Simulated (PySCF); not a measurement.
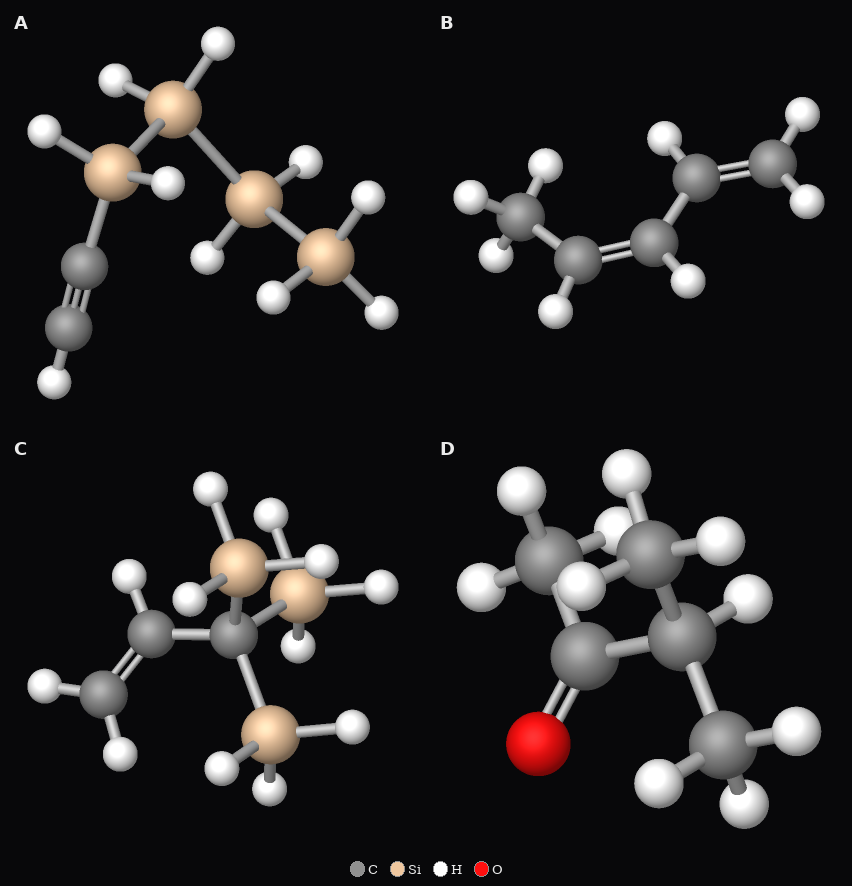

Source: calculation with PySCF.

```xyz
16
charge 0, multiplicity 1
C     2.6335    0.6132   -1.4207
C     2.2166    0.5408   -0.2791
Si    1.4957    0.3578    1.3990
Si   -0.0420   -1.4120    1.2733
Si   -1.2482   -1.0860   -0.7103
Si   -1.9794    1.1413   -0.7658
H     3.0111    0.6858   -2.4253
H     2.5850    0.1217    2.3927
H     0.7768    1.6187    1.7560
H    -0.9622   -1.3655    2.4543
H     0.6737   -2.7265    1.2743
H    -2.4175   -2.0187   -0.7855
H    -0.3493   -1.3535   -1.8760
H    -2.7965    1.4290    0.4541
H    -0.7936    2.0516   -0.7734
H    -2.8108    1.4122   -1.9788
```

**Which panel shows the molecule in this file?**

A. The file holds C2H10Si4, `C#C[SiH2][SiH2][SiH2][SiH3]`.

Cost: 4 timed runs behind this (inputs of 13 to 18 atoms) needed 20 s to 1.7 min of wall time each, on one thread (processor not recorded).
